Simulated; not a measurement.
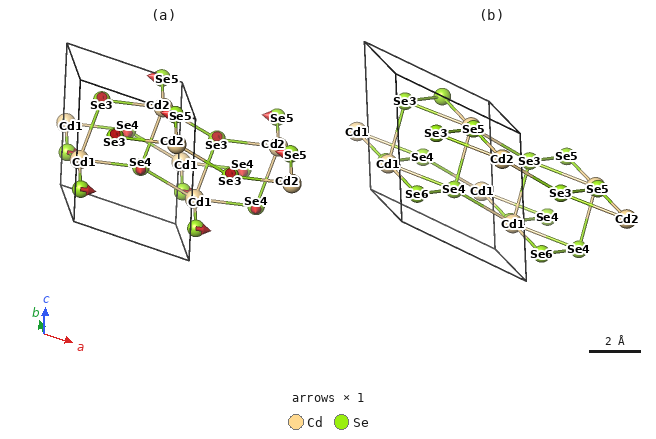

The structure of crystalline CdSe₂ (built on the TiO2-15 type type) before (left) and after (right) a relaxation, at one scale. The red arrows give the displacements (the part carried along by the change of the cell is left out), at their true length.

The picture is a ball-and-stick view of the cell of the calculation, repeated 2 × 2 × 1 with one cell outlined, seen from a free direction.

Level of theory: DFT, PBEsol, plane waves, PAW.

The input:
```yaml
crystal:
  lattice:
    - [3.5117017, -3.51250759, 0.0]
    - [3.5117017, 3.51250759, 0.0]
    - [-3.41761238, 0.0, 6.22474008]
  atoms:
    - { symbol: Cd, position: [0.13411, 0.86589, 0.25] }
    - { symbol: Cd, position: [0.86589, 0.13411, 0.75] }
    - { symbol: Se, position: [0.331221, 0.088755, 0.667149] }
    - { symbol: Se, position: [0.668779, 0.911245, 0.332851] }
    - { symbol: Se, position: [0.911245, 0.668779, 0.832851] }
    - { symbol: Se, position: [0.088755, 0.331221, 0.167149] }
kpoints:
  mp_grid: { grid: [4, 4, 4] }
hamiltonian:
  xc: pbesol
scf:
  occupations: { method: fermi_dirac, width: 0.03 }
relax:
  f_tol: 0.01
  cell: {}
  max_steps: 120
output:
  write_density: true
  write_potential: true
  elf: true
  volumetric_format: npy
```

Run as
```bash
dft run input.yaml --threads 2 --pin off --max-ram 2211MiB --backend cpu --events-out ev --progress --plain --runs-dir out
```

**Describe what moved and what it gained.**

The run was cut off at its time limit before the relaxation converged, so the last structure is only a point on the way. The largest moves relative to the cell, 0.65 Å, are those of Se3, Se4, Se5 and Se6. Se3 goes roughly along [1 3 1]. Largest moves by element: Se 0.65 Å, Cd 0.09 Å. The volume changes by +14.1 %, with a = b 4.967 → 5.576 Å (+12.3 %), c 7.101 → 7.858 Å (+10.7 %), α 109.9° → 116.3°, β 109.9° → 116.3°, γ 90.0° → 99.5°. Near-neighbour distances that change, for instance: Se3–Se5 3.656 → 2.423 Å, Se3–Se4 3.242 → 4.039 Å, Cd1–Se4 2.564 → 2.963 Å, Cd1–Se4 (another image) 2.509 → 2.859 Å. New bonds form: Se3–Se5 (3.66 → 2.42 Å), Se4–Se6 (3.66 → 2.42 Å). Bond angles that change, for instance: Se3–Cd2–Se5 91.2° → 111.6°, Cd1–Se5–Cd2 101.2° → 84.7°, Se3–Cd2–Se4 78.8° → 95.3°. The space group stays C2/c (No. 15). After 26 accepted moves (31 points after the start) the energy has fallen by 528 meV per atom. Largest force component: 0.37 eV/Å at the start, 0.027 eV/Å at the end. The pressure goes from 8.26 to 0.27 GPa. The line search rejected the trial steps at points 14, 19, 25, 27 of the run. The SCF was repeated once at an unchanged geometry on a basis and grid sized afresh for the cell, which shifted the energy by 7.8 meV per atom at most. Cost: 9.3 min on 2 threads of Intel(R) Xeon(R) Processor @ 2.50GHz (Skylake/Cascade Lake) (shared host), peak memory 0.62 GiB.
